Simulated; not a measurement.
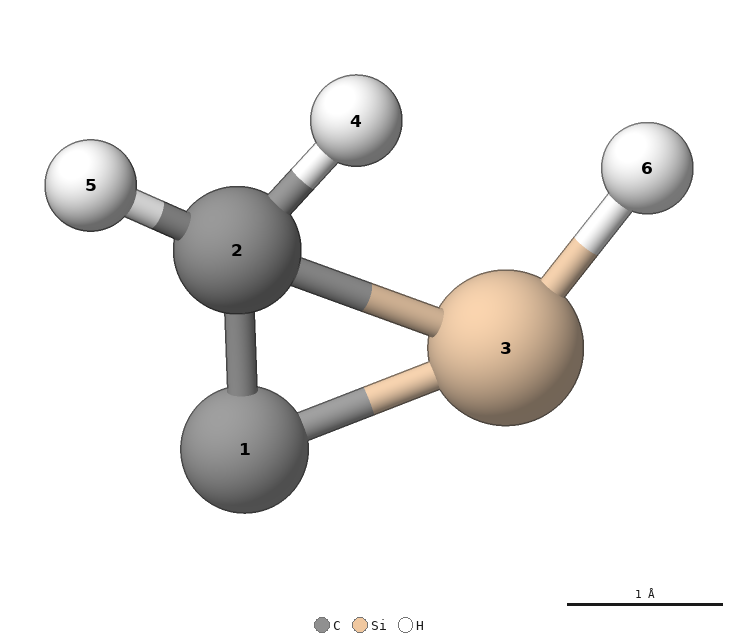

The atoms are numbered. Charge +1, singlet. Computed geometry: PBE0-D4/def2-TZVP optimisation. No frequency run is at hand to confirm it as a minimum.

Give the bond lengths.

| bond | length (Å) |
| --- | --- |
| C1–C2 | 1.382 |
| C1–Si3 | 1.818 |
| C2–Si3 | 1.947 |
| C2–H4 | 1.150 |
| C2–H5 | 1.098 |
| Si3–H6 | 1.502 |

Timing: the PBE0-D4/def2-TZVP run behind this (6 atoms in its input) took 24 s of wall time on 2 threads of Arm Neoverse N1. The host was shared with other jobs. The program was a development build.
